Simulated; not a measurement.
## Geometry relaxation of Si2H5SCl (part 1 of 3)

- system: Si2H5SCl
- method: RKS r2SCAN0-D4/def2-SVP

The run did not end well.

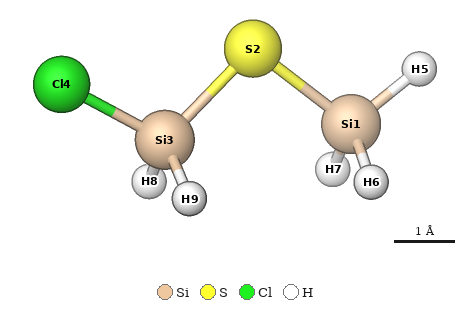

**Figure 1.** The structure as given in the input (ball-and-stick view, seen at a tilt; atoms are numbered from 1 in the order of the input). Bond lengths as drawn: Cl–Si 2.07 Å, H–Si 1.50 Å and S–Si 2.16 to 2.17 Å.

Input file
```yaml
crystal:
  periodic: [false, false, false]
  atoms:
    - { symbol: Si, position_ang: [0.157695, 1.674853, -0.11063] }
    - { symbol: S, position_ang: [0.691822, 0.078849, 1.258387] }
    - { symbol: Si, position_ang: [-0.117858, -1.567292, 0.124661] }
    - { symbol: Cl, position_ang: [0.299507, -3.296535, 1.18945] }
    - { symbol: H, position_ang: [0.639517, 2.934978, 0.543432] }
    - { symbol: H, position_ang: [0.825134, 1.495538, -1.446861] }
    - { symbol: H, position_ang: [-1.330713, 1.73685, -0.321869] }
    - { symbol: H, position_ang: [-1.60606, -1.441774, -0.026881] }
    - { symbol: H, position_ang: [0.529356, -1.661667, -1.226789] }
basis:
  gaussian: { orbitals: def2-SVP }
hamiltonian:
  xc: { name: r2SCAN0 }
  dispersion: d4
output:
  forces: true
relax:
  f_tol: 0.003
  max_steps: 120
```

Run on 1 thread of Arm Neoverse N1, 24 GiB of memory available, shared host.

Run as:
```bash
dft run input.yaml --threads 1 --pin off --max-ram 2560MiB --backend cpu --events-out ev --progress --plain --runs-dir out
```

Log
```
The last accepted step is kept in [file] (removed where the run ends without a failure and the disk answers)
Engine: dft, aarch64-unknown-linux-gnu
Functional definition: r2SCAN0
  parameter a = 0.25
  parameter k0 = 0.174
  parameter k1 = 0.065
  parameter a1 = 4.9479
  exchange = (1 - a)*r2scan_x(k0 = k0, k1 = k1, a1 = a1) + a*exact_x
  correlation = r2scan_c
973 factors; integrals over basis functions are off by at most 1.9e-4 eV
mean field evaluation 1: about -39181.2766 eV, gradient 1.1e1 eV
mean field evaluation 2: about -39181.4231 eV, gradient 8.4e0 eV
mean field evaluation 4: about -39181.6152 eV, gradient 2.5e-1 eV
mean field evaluation 8: about -39181.6089 eV, gradient 1.7e-2 eV
mean field -39181.60892655 eV, -1439.8975698022 hartree, gradient 6.0e-5 eV, S^2 0.000000; 0 other end points of the search recorded, 0 dependent functions left out
the calculation of the forces begins
reference -39181.60893427 eV, -1439.8975700859 hartree; 33, 33 occupied and 64, 64 virtual orbitals, 973 factors
relax step   1: F+E_penalty+E_count = -39181.68473624 eV  Δ(F+E_penalty+E_count) = +0.000e0 eV  max|allowed force component| = 4.252e-1 eV/Å  Δτ_max = 0.0000 Å  (24 SCF iters, accepted)
these checks for a lower state are left out or cut short: starts, cluster_reference, orbital_swaps, neighbouring_geometries, increment
973 factors; integrals over basis functions are off by at most 1.9e-4 eV
mean field evaluation 16: about -39181.6412 eV, gradient 6.6e-3 eV
mean field -39181.63535512 eV, -1439.8985410342 hartree, gradient 5.4e-5 eV, S^2 0.000000; 0 other end points of the search recorded, 0 dependent functions left out
[... from here on the field's lines of each further geometry are left out, up to the last ...]
relax step   2: F+E_penalty+E_count = -39181.71129512 eV  Δ(F+E_penalty+E_count) = -2.656e-2 eV  max|allowed force component| = 7.114e-2 eV/Å  Δτ_max = 0.0270 Å  (25 SCF iters, accepted)
relax step   3: F+E_penalty+E_count = -39181.71230797 eV  Δ(F+E_penalty+E_count) = -1.013e-3 eV  max|allowed force component| = 3.554e-2 eV/Å  Δτ_max = 0.0206 Å  (24 SCF iters, accepted)
relax step   4: F+E_penalty+E_count = -39181.71257694 eV  Δ(F+E_penalty+E_count) = -2.690e-4 eV  max|allowed force component| = 4.744e-2 eV/Å  Δτ_max = 0.0102 Å  (22 SCF iters, accepted)
relax step   5: F+E_penalty+E_count = -39181.71279758 eV  Δ(F+E_penalty+E_count) = -2.206e-4 eV  max|allowed force component| = 8.932e-3 eV/Å  Δτ_max = 0.0142 Å  (22 SCF iters, accepted)
relax step   6: F+E_penalty+E_count = -39181.71287694 eV  Δ(F+E_penalty+E_count) = -7.937e-5 eV  max|allowed force component| = 1.499e-2 eV/Å  Δτ_max = 0.0153 Å  (22 SCF iters, accepted)
relax step   7: F+E_penalty+E_count = -39181.71294297 eV  Δ(F+E_penalty+E_count) = -6.603e-5 eV  max|allowed force component| = 1.922e-2 eV/Å  Δτ_max = 0.0179 Å  (24 SCF iters, accepted)
relax step   8: F+E_penalty+E_count = -39181.71308923 eV  Δ(F+E_penalty+E_count) = -1.463e-4 eV  max|allowed force component| = 2.546e-2 eV/Å  Δτ_max = 0.0489 Å  (23 SCF iters, accepted)
relax step   9: F+E_penalty+E_count = -39181.71326940 eV  Δ(F+E_penalty+E_count) = -1.802e-4 eV  max|allowed force component| = 4.264e-2 eV/Å  Δτ_max = 0.0349 Å  (24 SCF iters, accepted)
relax step  10: F+E_penalty+E_count = -39181.71361718 eV  Δ(F+E_penalty+E_count) = -3.478e-4 eV  max|allowed force component| = 6.951e-2 eV/Å  Δτ_max = 0.0476 Å  (24 SCF iters, accepted)
relax step  11: F+E_penalty+E_count = -39181.71390643 eV  Δ(F+E_penalty+E_count) = -2.892e-4 eV  max|allowed force component| = 1.100e-1 eV/Å  Δτ_max = 0.0422 Å  (24 SCF iters, accepted)
relax step  12: F+E_penalty+E_count = -39181.71502990 eV  Δ(F+E_penalty+E_count) = -1.123e-3 eV  max|allowed force component| = 8.191e-2 eV/Å  Δτ_max = 0.0463 Å  (24 SCF iters, accepted)
relax step  13: F+E_penalty+E_count = -39181.71657124 eV  Δ(F+E_penalty+E_count) = -1.541e-3 eV  max|allowed force component| = 5.951e-2 eV/Å  Δτ_max = 0.0549 Å  (24 SCF iters, accepted)
relax step  14: F+E_penalty+E_count = -39181.71852790 eV  Δ(F+E_penalty+E_count) = -1.957e-3 eV  max|allowed force component| = 1.534e-1 eV/Å  Δτ_max = 0.1878 Å  (26 SCF iters, accepted)
relax step  15: F+E_penalty+E_count = -39181.71970972 eV  Δ(F+E_penalty+E_count) = -1.182e-3 eV  max|allowed force component| = 9.423e-2 eV/Å  Δτ_max = 0.0301 Å  (25 SCF iters, accepted)
relax step  16: F+E_penalty+E_count = -39181.72143023 eV  Δ(F+E_penalty+E_count) = -1.721e-3 eV  max|allowed force component| = 1.787e-2 eV/Å  Δτ_max = 0.0445 Å  (24 SCF iters, accepted)
relax step  17: F+E_penalty+E_count = -39181.72235234 eV  Δ(F+E_penalty+E_count) = -9.221e-4 eV  max|allowed force component| = 3.582e-2 eV/Å  Δτ_max = 0.0860 Å  (23 SCF iters, accepted)
relax step  18: F+E_penalty+E_count = -39181.72273979 eV  Δ(F+E_penalty+E_count) = -3.874e-4 eV  max|allowed force component| = 6.619e-2 eV/Å  Δτ_max = 0.0556 Å  (23 SCF iters, accepted)
relax step  19: F+E_penalty+E_count = -39181.72348165 eV  Δ(F+E_penalty+E_count) = -7.419e-4 eV  max|allowed force component| = 5.285e-2 eV/Å  Δτ_max = 0.0460 Å  (23 SCF iters, accepted)
relax step  20: F+E_penalty+E_count = -39181.72533757 eV  Δ(F+E_penalty+E_count) = -1.856e-3 eV  max|allowed force component| = 1.265e-1 eV/Å  Δτ_max = 0.1249 Å  (26 SCF iters, accepted)
relax step  21: F+E_penalty+E_count = -39181.72717264 eV  Δ(F+E_penalty+E_count) = -1.835e-3 eV  max|allowed force component| = 1.324e-1 eV/Å  Δτ_max = 0.0532 Å  (23 SCF iters, accepted)
relax step  22: F+E_penalty+E_count = -39181.72939182 eV  Δ(F+E_penalty+E_count) = -2.219e-3 eV  max|allowed force component| = 2.316e-1 eV/Å  Δτ_max = 0.1521 Å  (27 SCF iters, accepted)
relax step  23: F+E_penalty+E_count = -39181.73327674 eV  Δ(F+E_penalty+E_count) = -3.885e-3 eV  max|allowed force component| = 1.434e-1 eV/Å  Δτ_max = 0.0527 Å  (24 SCF iters, accepted)
relax step  24: F+E_penalty+E_count = -39181.74600392 eV  Δ(F+E_penalty+E_count) = -1.273e-2 eV  max|allowed force component| = 5.866e-2 eV/Å  Δτ_max = 0.1478 Å  (27 SCF iters, accepted)
relax step  25: F+E_penalty+E_count = -39181.75627270 eV  Δ(F+E_penalty+E_count) = -1.027e-2 eV  max|allowed force component| = 1.353e-1 eV/Å  Δτ_max = 0.1950 Å  (26 SCF iters, accepted)
relax step  26: F+E_penalty+E_count = -39181.76104984 eV  Δ(F+E_penalty+E_count) = -4.777e-3 eV  max|allowed force component| = 2.954e-1 eV/Å  Δτ_max = 0.1948 Å  (27 SCF iters, accepted)
relax step  27: F+E_penalty+E_count = -39181.77904124 eV  Δ(F+E_penalty+E_count) = -1.799e-2 eV  max|allowed force component| = 5.081e-2 eV/Å  Δτ_max = 0.1998 Å  (27 SCF iters, accepted)
relax step  28: F+E_penalty+E_count = -39181.78432723 eV  Δ(F+E_penalty+E_count) = -5.286e-3 eV  max|allowed force component| = 1.567e-1 eV/Å  Δτ_max = 0.1950 Å  (26 SCF iters, accepted)
relax step  29: F+E_penalty+E_count = -39181.78669843 eV  Δ(F+E_penalty+E_count) = -2.371e-3 eV  max|allowed force component| = 1.619e-1 eV/Å  Δτ_max = 0.0943 Å  (23 SCF iters, accepted)
relax step  30: F+E_penalty+E_count = -39181.79029409 eV  Δ(F+E_penalty+E_count) = -3.596e-3 eV  max|allowed force component| = 3.106e-2 eV/Å  Δτ_max = 0.1107 Å  (23 SCF iters, accepted)
relax step  31: F+E_penalty+E_count = -39181.79083446 eV  Δ(F+E_penalty+E_count) = -5.404e-4 eV  max|allowed force component| = 7.715e-3 eV/Å  Δτ_max = 0.0441 Å  (24 SCF iters, accepted)
relax step  32: F+E_penalty+E_count = -39181.78805993 eV  Δ(F+E_penalty+E_count) = +2.775e-3 eV  max|allowed force component| = 1.964e-1 eV/Å  Δτ_max = 0.1989 Å  (26 SCF iters, rejected (line search))
relax step  33: F+E_penalty+E_count = -39181.78544182 eV  Δ(F+E_penalty+E_count) = +5.393e-3 eV  max|allowed force component| = 2.389e-1 eV/Å  Δτ_max = 0.0329 Å  (24 SCF iters, rejected (line search))
relax step  34: F+E_penalty+E_count = -39181.79100238 eV  Δ(F+E_penalty+E_count) = -1.679e-4 eV  max|allowed force component| = 4.779e-3 eV/Å  Δτ_max = 0.0162 Å  (21 SCF iters, accepted)
relax step  35: F+E_penalty+E_count = -39181.79172743 eV  Δ(F+E_penalty+E_count) = -7.251e-4 eV  max|allowed force component| = 6.200e-2 eV/Å  Δτ_max = 0.0982 Å  (23 SCF iters, accepted)
relax step  36: F+E_penalty+E_count = -39181.79214435 eV  Δ(F+E_penalty+E_count) = -4.169e-4 eV  max|allowed force component| = 7.120e-2 eV/Å  Δτ_max = 0.0378 Å  (24 SCF iters, accepted)
relax step  37: F+E_penalty+E_count = -39181.79283577 eV  Δ(F+E_penalty+E_count) = -6.914e-4 eV  max|allowed force component| = 1.370e-1 eV/Å  Δτ_max = 0.1096 Å  (23 SCF iters, accepted)
relax step  38: F+E_penalty+E_count = -39181.79404845 eV  Δ(F+E_penalty+E_count) = -1.213e-3 eV  max|allowed force component| = 1.068e-1 eV/Å  Δτ_max = 0.0285 Å  (22 SCF iters, accepted)
relax step  39: F+E_penalty+E_count = -39181.79659931 eV  Δ(F+E_penalty+E_count) = -2.551e-3 eV  max|allowed force component| = 8.928e-2 eV/Å  Δτ_max = 0.0681 Å  (24 SCF iters, accepted)
relax step  40: F+E_penalty+E_count = -39181.79892398 eV  Δ(F+E_penalty+E_count) = -2.325e-3 eV  max|allowed force component| = 1.469e-1 eV/Å  Δτ_max = 0.1963 Å  (26 SCF iters, accepted)
relax step  41: F+E_penalty+E_count = -39181.80106851 eV  Δ(F+E_penalty+E_count) = -2.145e-3 eV  max|allowed force component| = 1.005e-1 eV/Å  Δτ_max = 0.0258 Å  (24 SCF iters, accepted)
relax step  42: F+E_penalty+E_count = -39181.80285939 eV  Δ(F+E_penalty+E_count) = -1.791e-3 eV  max|allowed force component| = 5.100e-2 eV/Å  Δτ_max = 0.0333 Å  (23 SCF iters, accepted)
the calculation of the forces begins
reference -39181.72392749 eV, -1439.9017960089 hartree; 33, 33 occupied and 64, 64 virtual orbitals, 974 factors
relax step  43: F+E_penalty+E_count = -39181.80394366 eV  Δ(F+E_penalty+E_count) = -1.084e-3 eV  max|allowed force component| = 5.108e-2 eV/Å  Δτ_max = 0.0919 Å  (23 SCF iters, accepted)
these checks for a lower state are left out or cut short: starts, cluster_reference, orbital_swaps, neighbouring_geometries, increment
974 factors; integrals over basis functions are off by at most 5.0e-4 eV
mean field -39181.72421782 eV, -1439.9018066783 hartree, gradient 1.3e-5 eV, S^2 0.000000; 0 other end points of the search recorded, 0 dependent functions left out
the calculation of the forces begins
reference -39181.72422556 eV, -1439.9018069629 hartree; 33, 33 occupied and 64, 64 virtual orbitals, 974 factors
relax step  44: F+E_penalty+E_count = -39181.80429227 eV  Δ(F+E_penalty+E_count) = -3.486e-4 eV  max|allowed force component| = 1.660e-2 eV/Å  Δτ_max = 0.0123 Å  (22 SCF iters, accepted)
```

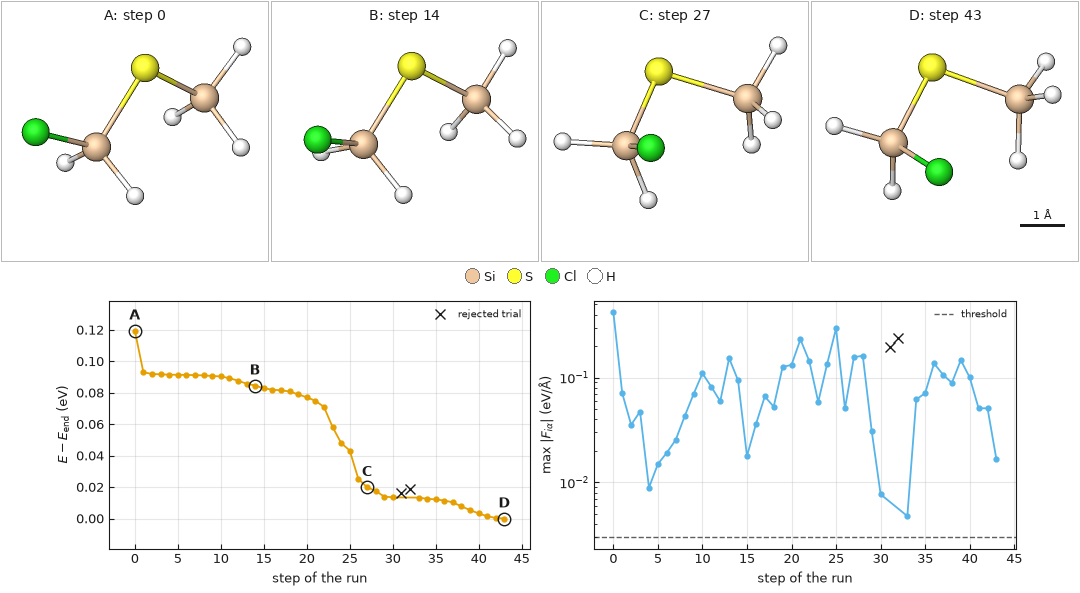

**Figure 2.** Frames of the relaxation (ball-and-stick view, seen at a tilt) above the curves, on which the letters mark them (the first geometry is step 0 here and step 1 in the log).

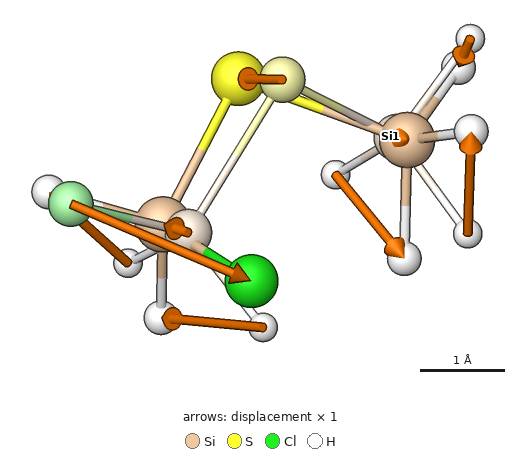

**Figure 3.** Start (faint) and end (solid) with the displacements as orange arrows, at true length (ball-and-stick view, seen at a tilt). The two geometries are laid on each other by the best rigid fit. The run was cut off at its time limit before the relaxation converged, so the last structure is only a point on the way. Over 43 geometry steps the energy falls by 0.120 eV. Largest force component: 0.43 eV/Å at the start, 0.017 eV/Å at the end. The line search rejected the trial steps at points 31, 32 (counted from 0) and went back. The atom that moves furthest after the best rigid fit is Cl4 (2.36 Å). By element the largest moves are Cl 2.36 Å, H 2.16 Å, S 1.10 Å, Si 0.50 Å. Distances before and after: S2–Si3 2.157 → 2.125 Å, Si1–H7 1.505 → 1.486 Å, Si1–H5 1.499 → 1.482 Å, Si1–S2 2.169 → 2.157 Å. Among the angles that change: S2–Si3–H8 111.2° → 106.7°, S2–Si3–Cl4 106.9° → 111.1°, Cl4–Si3–H9 108.8° → 106.6°. (Atoms are counted from 1 in the order of the input.)

The run behind this (9 atoms in its input) was stopped at its time limit after 9.1 min of wall time on one thread of Arm Neoverse N1. The machine was shared, so the time is rough. The program was a development build.
